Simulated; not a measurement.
## Run report: Zr, geometry relaxation (part 1 of 2)

System: Zr (P6₃/mmc, 2 atoms in the cell).
Method: DFT, PBE, PAW with the program's default frozen-core files, scalar-relativistic, no spin polarisation.

Its volume is 0.92 times that of the source entry. It belongs to a series of runs on one base structure; here: shape and atoms relaxed at 0.92 of the volume.

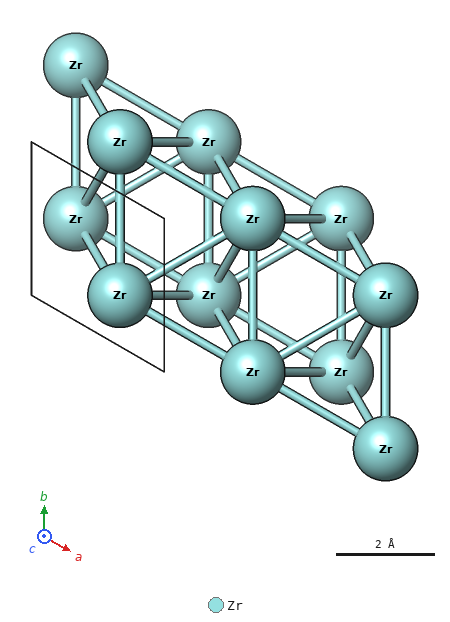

*The starting structure (ball-and-stick view of the cell of the calculation, repeated 3 × 2 × 1, along the c axis).*

Near neighbours in the crystal (not all of them lie inside the picture): Zr has 12 Zr at 3.10 to 3.14 Å.

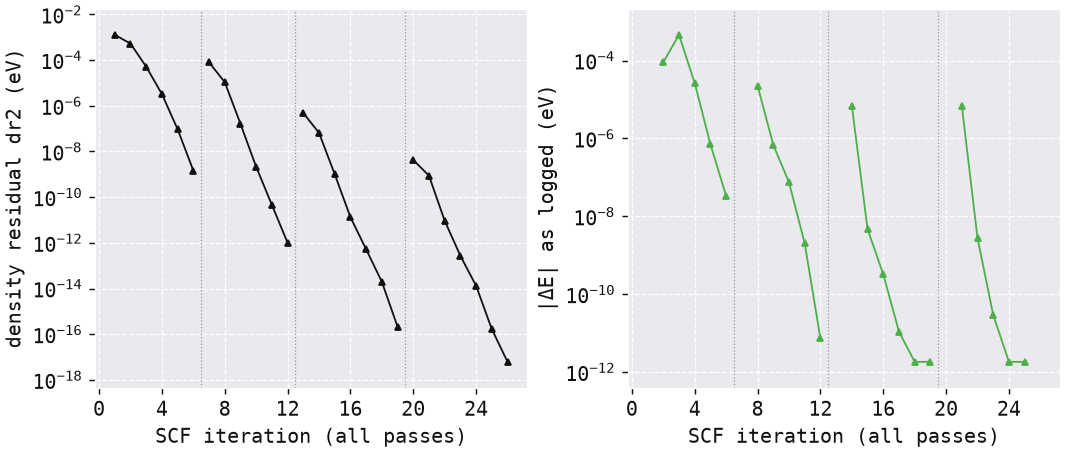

*Convergence of the self-consistent field: density residual dr2 and size of the energy change against the SCF iteration. The dotted lines part the SCF passes of the relaxation: geometry steps, rejected trials and re-solves on a re-selected basis.*

The passes take 6, 6, 7 and 7 iterations.

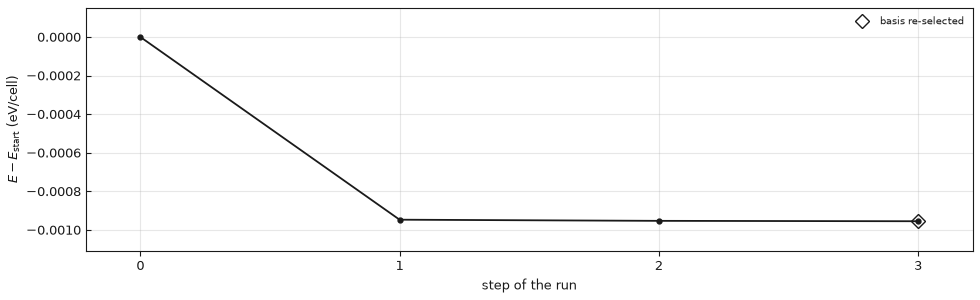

*Progress of the relaxation, step by step (the first geometry is step 0 here and step 1 in the log).*

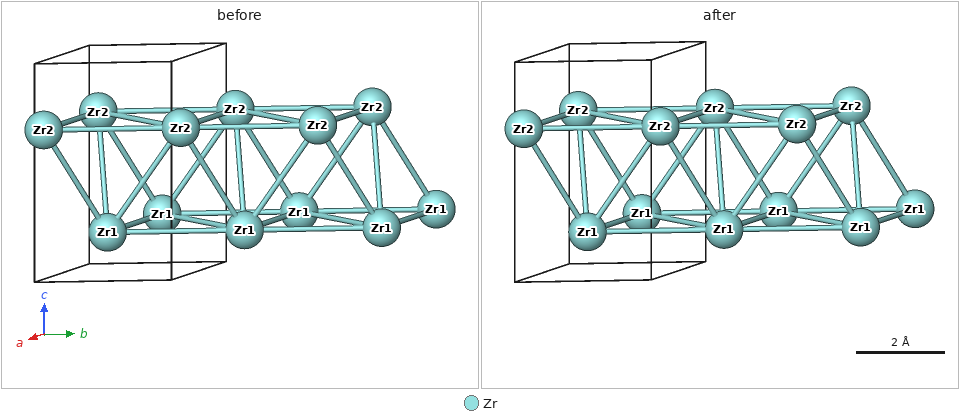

*Before (left) and after (right) the relaxation, at one scale (ball-and-stick view of the cell of the calculation, repeated 2 × 3 × 1, seen slightly off an axis).*

The energy falls by 1.0 meV per cell of the calculation in 2 geometry steps. All forces vanish by symmetry, so only the cell relaxes. Pressure: 8.97 GPa at the start and 8.85 GPa at the end. The atoms keep their places relative to the cell (all moves are under 0.005 Å). The drawn cell changes at constant volume: a = b 3.143 → 3.132 Å (−0.3 %), c 5.030 → 5.065 Å (+0.7 %). Among the contacts that change: Zr1–Zr1 3.143 → 3.132 Å, Zr1–Zr2 3.101 → 3.112 Å. The space group stays P6_3/mmc (No. 194). A last SCF at the same geometry on a re-selected plane-wave basis shifts the energy by next to nothing (0.0 meV per cell of the calculation). (Atoms are counted from 1 in the order of the input.)

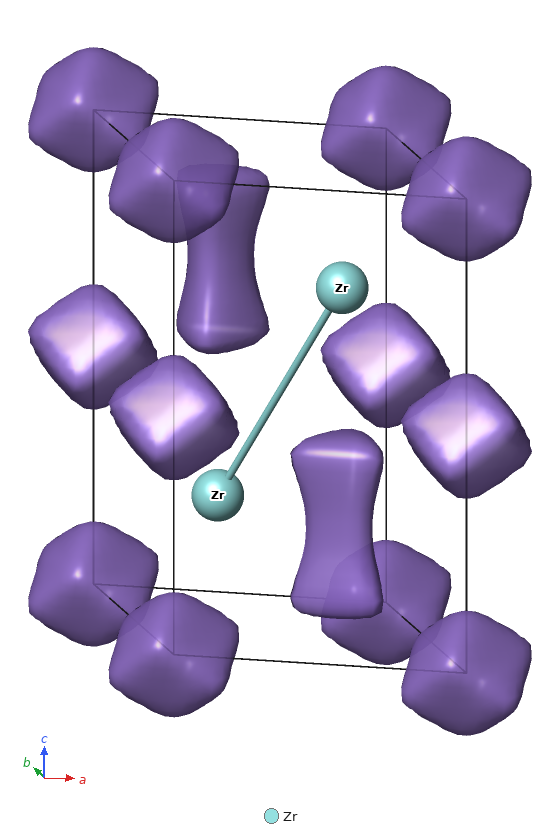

*Isosurface of the electron localisation function at 0.5 (purple), seen slightly off an axis. Core shells and regions of very low density are left out. Sticks mark near contacts. The outline is the cell set on symmetry axes.*

Along the contacts the grid gives the following. Zr–Zr (3.11 Å): the ELF is about 0.20 at the midpoint (no localised pair between them). The fields are those of the smooth PAW valence density.

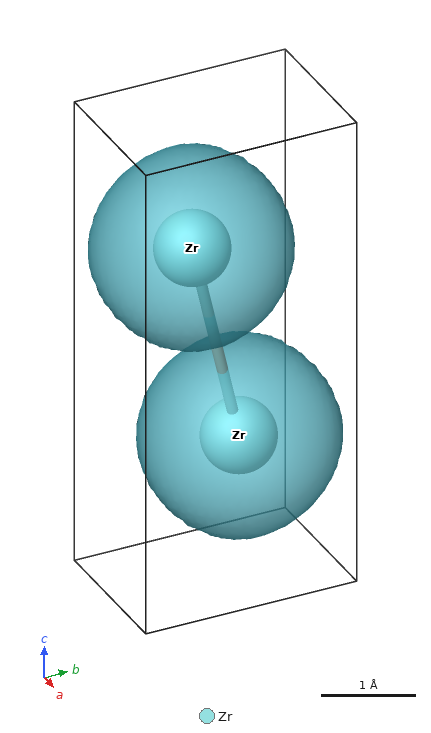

*Isosurface of the valence electron density at 0.4 e/Å³ (cyan), seen slightly off an axis. Sticks mark near contacts. The outline is the cell set on symmetry axes.*

At this value the density breaks into separate islands; it holds about 70 % of the electrons treated as valence (semicore included). It is pinched off along the Zr–Zr (3.11 Å) contacts. On the grid the lowest density along these lines, outside the cores, is 0.19 e/Å³ (Zr–Zr, 3.11 Å).

The input and output of the run follow.

**Input**
```yaml
crystal:
  lattice:
    - [3.1428955262, 0.0, 0.0]
    - [-1.5714477631, 2.7218273671, 0.0]
    - [0.0, 0.0, 5.0300012438]
  atoms:
    - { symbol: Zr, position: [0.3333333333, 0.6666666667, 0.25] }
    - { symbol: Zr, position: [0.6666666667, 0.3333333333, 0.75] }
kpoints:
  mp_grid: { grid: [15, 15, 8] }
scf:
  occupations: { method: fermi_dirac, width: 0.05 }
hamiltonian:
  xc: pbe
  pseudopotentials: { kind: paw }
output:
  forces: true
  stress: true
  write_density: true
  write_potential: true
  elf: true
  volumetric_format: npy
relax:
  f_tol: 0.005
  max_steps: 30
  cell: { stress_tol: 0.04, fix: [volume] }
```

Run as:
```bash
dft run input.yaml --threads 1 --pin off --max-ram 2048MiB --backend cpu --events-out ev --progress --plain --runs-dir out
```

**Log**
```
Engine: dft, x86_64-unknown-linux-gnu
Pseudopotentials: kind: paw
Pseudopotential: Zr, paw, valence charge 12, recommended cutoff 420 eV (normal), Zr.paw
Functional definition: PBE
  parameter kappa = 0.804
  parameter beta = 0.06672455060314922
  exchange = pbe_x(kappa = kappa, mu = beta*pi^2/3)
  correlation = pbe_c(beta = beta)
Crystal: 2 atoms, lattice volume = 43.029 Å³
Basis set: ecut = 420 eV, 845 PW (Γ), exchange–correlation on 48×48×72 points (8 copies of the dense FFT grid, shifted against one another)
Bands: 16, of which v1, the nominal top of the filled ones, is band 12 counted from 1 (11 counted from 0)
Symmetry: 24 space group operations
Space group: P63/mmc (ITA 194), of the structure as read, at distance tolerance 3.5e-5 Å
k-points: 135 of 1800
Non-local potential: Zr, projectors of the file, l = 0: 3, l = 1: 2, l = 2: 2, l = 3: 2
PAW form: soft (Blöchl's): semilocal exchange-correlation on the pseudo side does not see the compensation charge
PAW one-centre angular grid: Zr, 590 points (default); XC on 64 Gauss nodes
Initial density: superposition of atomic densities (neutral atoms: chi_scale 0, normalization atom), corrected by the library's trained network
Initial wavefunctions: pseudopotential atomic-orbital guess
Functional: x = pbe(κ = 0.804, μ = 0.2195149727645171), c = pbe(β = 0.06672455060314922)
SCF iter   1: F=—  HF=-8367.580778 eV  |F-HF|=—  |Δ(HF+E_count)|=         —  Δρ=3.09e-3  dr2=1.29e-3  ethr=1.77e-3  ⟨swp⟩=4.9  Hψ=9227  notcnv=0
preconditioner: auto → none  [metal: Δε(μ)=0.007 eV  Ē_g=3.353 eV  σ=0.050 eV  W_gap=0.04  n_scr=8 (ndim 8)  ℏωp=16.0 eV  f_vac=0.000  D(μ)=1.99/eV (n_scr^D=22)  sad-step TF]
SCF iter   2: F=—  HF=-8367.580687 eV  |F-HF|=—  |Δ(HF+E_count)|=   9.03e-5  Δρ=1.87e-3  dr2=5.30e-4  ethr=5.38e-6  ⟨swp⟩=2.8  Hψ=4783  notcnv=0
SCF iter   3: F=—  HF=-8367.581147 eV  |F-HF|=—  |Δ(HF+E_count)|=   4.60e-4  Δρ=3.95e-4  dr2=5.19e-5  ethr=2.21e-6  ⟨swp⟩=3.0  Hψ=3813  notcnv=0
SCF iter   4: F=—  HF=-8367.581121 eV  |F-HF|=—  |Δ(HF+E_count)|=   2.62e-5  Δρ=1.20e-4  dr2=3.26e-6  ethr=2.16e-7  ⟨swp⟩=3.0  Hψ=3844  notcnv=0
iter 5 did not close the SCF: its close was put off for the readings that it lacked (scf_convergence_deferred on its scf_iter line)
SCF iter   5: F=-8367.581120 eV  HF=-8367.581120 eV  |F-HF|=6.11e-8  |Δ(HF+E_count)|=   7.07e-7  Δρ=1.70e-5  dr2=9.43e-8  ethr=1.36e-8  ⟨swp⟩=2.0  Hψ=3652  notcnv=0
SCF iter   6: F=-8367.581120 eV  HF=-8367.581120 eV  |F-HF|=7.44e-10  |Δ(HF+E_count)|=   3.33e-8  Δρ=1.96e-6  dr2=1.46e-9  ethr=3.93e-10  ⟨swp⟩=5.0  Hψ=12163  notcnv=0
SCF 1 converged in 6 iterations: F = -8367.581120 eV  dr2 = 1.46e-9
  greatest PAW one-centre occupation: 0.996 electrons in one spin orbital (limit 2), on the Zr atom at site 1 (counted from 0), in its partial waves of l = 0
relax step   1: F+E_penalty+E_count = -8367.58112035 eV  Δ(F+E_penalty+E_count) = +0.000e0 eV  max|allowed force component| = 6.014e-17 eV/Å  Δτ_max = 0.0000 Å  P = +8.970 GPa  Ω = 43.029 Å³  fix = [volume]  reactions: volume +8.970 GPa  (6 SCF iters, dr2 threshold 1.00e-7 eV, accepted)
Basis set: ecut = 420 eV, 833 PW (Γ), exchange–correlation on 48×48×72 points (8 copies of the dense FFT grid, shifted against one another)
Initial density: handed on by an earlier stage of this run
Initial wavefunctions: those handed on with the density
iter 1 solved again at ethr=2.78e-7 eV; its pass at ethr=3.10e-3 eV (dr2=6.68e-5 eV) is discarded
SCF iter   1: F=—  HF=-8367.582090 eV  |F-HF|=—  |Δ(HF+E_count)|=         —  Δρ=5.19e-4  dr2=7.99e-5  ethr=2.78e-7  ⟨swp⟩=2.5  Hψ=15208  notcnv=0
preconditioner: auto → none  [metal: Δε(μ)=0.011 eV  Ē_g=3.353 eV  σ=0.050 eV  W_gap=0.06  n_scr=8 (ndim 8)  ℏωp=16.0 eV  f_vac=0.000  D(μ)=2.01/eV (n_scr^D=22)]
SCF iter   2: F=—  HF=-8367.582067 eV  |F-HF|=—  |Δ(HF+E_count)|=   2.27e-5  Δρ=2.37e-4  dr2=1.09e-5  ethr=2.78e-7  ⟨swp⟩=1.7  Hψ=2503  notcnv=0
iter 3 did not close the SCF: its close was put off for the readings that it lacked (scf_convergence_deferred on its scf_iter line)
SCF iter   3: F=-8367.582067 eV  HF=-8367.582067 eV  |F-HF|=6.70e-8  |Δ(HF+E_count)|=   6.84e-7  Δρ=3.50e-5  dr2=1.63e-7  ethr=4.53e-8  ⟨swp⟩=1.6  Hψ=2458  notcnv=0
iter 4 did not close the SCF: its close was put off for the readings that it lacked (scf_convergence_deferred on its scf_iter line)
SCF iter   4: F=-8367.582067 eV  HF=-8367.582067 eV  |F-HF|=1.86e-9  |Δ(HF+E_count)|=   7.45e-8  Δρ=3.90e-6  dr2=2.13e-9  ethr=6.78e-10  ⟨swp⟩=2.3  Hψ=3129  notcnv=0
iter 5 did not close the SCF: its close was put off for the readings that it lacked (scf_convergence_deferred on its scf_iter line)
SCF iter   5: F=-8367.582067 eV  HF=-8367.582067 eV  |F-HF|=1.82e-12  |Δ(HF+E_count)|=   2.01e-9  Δρ=4.30e-7  dr2=4.58e-11  ethr=8.86e-12  ⟨swp⟩=2.4  Hψ=3726  notcnv=0
SCF iter   6: F=-8367.582067 eV  HF=-8367.582067 eV  |F-HF|=0.00e0  |Δ(HF+E_count)|=  7.28e-12  Δρ=5.76e-8  dr2=1.01e-12  ethr=1.00e-12  ⟨swp⟩=3.8  Hψ=9196  notcnv=0
SCF 2 converged in 6 iterations: F = -8367.582067 eV  dr2 = 1.01e-12
relax step   2: F+E_penalty+E_count = -8367.58206661 eV  Δ(F+E_penalty+E_count) = -9.463e-4 eV  max|allowed force component| = 4.395e-17 eV/Å  Δτ_max = 0.0000 Å  P = +8.843 GPa  Ω = 43.029 Å³  energy of the carried Pulay correction = -1.472e-6 eV  fix = [volume]  reactions: volume +8.843 GPa  (6 SCF iters, dr2 threshold 2.00e-7 eV, accepted)
iter 1 solved again at ethr=1.36e-9 eV; its pass at ethr=3.10e-3 eV (dr2=3.26e-7 eV) is discarded
```

The run behind this (2 atoms in its input) took 19 s (wall time) on one thread of Intel Xeon Platinum 8375C (Ice Lake), with a peak memory of 0.43 GiB. The host was shared, so the time is rough. The program was a development build.
